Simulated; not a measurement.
**Run report: As4 (charge +1), single-point calculation**

System: As4, charge +1, multiplicity 2.
Method: PBE-QIDH/cc-pVDZ, UKS.

The run did not end well. The geometry is that of the parent species in another charge or spin state. The geometry comes from this level: PBE0-D4/def2-TZVP.

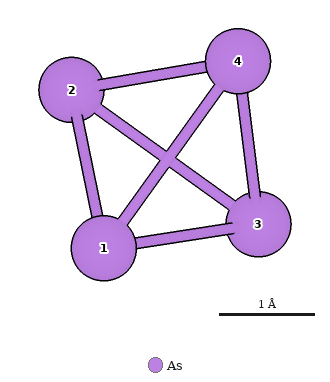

Figure 1. The input geometry (ball-and-stick view, seen on its broad side; atoms are numbered from 1 in the order of the input).

**The input**
```yaml
crystal:
  periodic: [false, false, false]
  atoms:
    - symbol: As
      position_ang: [0.408230, -1.037610, 0.980150]
    - symbol: As
      position_ang: [-0.244980, 1.281220, 0.708840]
    - symbol: As
      position_ang: [-1.243230, -0.430680, -0.687660]
    - symbol: As
      position_ang: [1.079970, 0.187070, -1.001320]
basis:
  gaussian:
    orbitals: cc-pVDZ
total_charge: 1
magnetization:
  spin_polarized: true
  initial_magnetization: 1
hamiltonian:
  xc: {name: PBE-QIDH}
correlation:
  frozen_orbitals: {As: 9}
accuracy: high
output: {orbitals: {seedname: orbitals}}
```

Machine: 1 thread of Intel Xeon (Emerald Rapids), 32 GiB of memory available, shared host.

Launched with:
```bash
dft run job.yaml --threads 1 --pin off --max-ram 3480MiB --events-out events.jsonl --progress --plain --runs-dir runs
```

**Log**
```
Functional definition: PBE-QIDH
  name "PBE-QIDH"
  parameter a = 3^(-1/3)
  parameter c = 1/3
  exchange = (1 - a)*pbe_x + a*exact_x
  correlation = (1 - c)*pbe_c + c*(mp2_os + mp2_ss)
2311 factors; integrals over basis functions are off by at most 4.5e-9 eV
mean field evaluation 1: about -243280.0340 eV, gradient 7.3e0 eV
mean field evaluation 2: about -243280.4372 eV, gradient 7.1e0 eV
mean field evaluation 4: about -243280.8635 eV, gradient 9.3e-1 eV
mean field evaluation 8: about -243280.8795 eV, gradient 4.6e-2 eV
mean field evaluation 16: about -243280.8797 eV, gradient 2.7e-3 eV
mean field evaluation 32: about -243280.8801 eV, gradient 6.4e-6 eV
mean field evaluation 64: about -243280.8799 eV, gradient 2.9e-2 eV
mean field evaluation 96: about -243280.8796 eV, gradient 1.1e-1 eV
```

**Outcome**

| quantity | value |
| --- | --- |
| outcome | stopped at the time limit |
| wall time | 4.6 min |
| peak memory | 1.1 GiB |

The run was cut off by its time limit, so the output is incomplete.
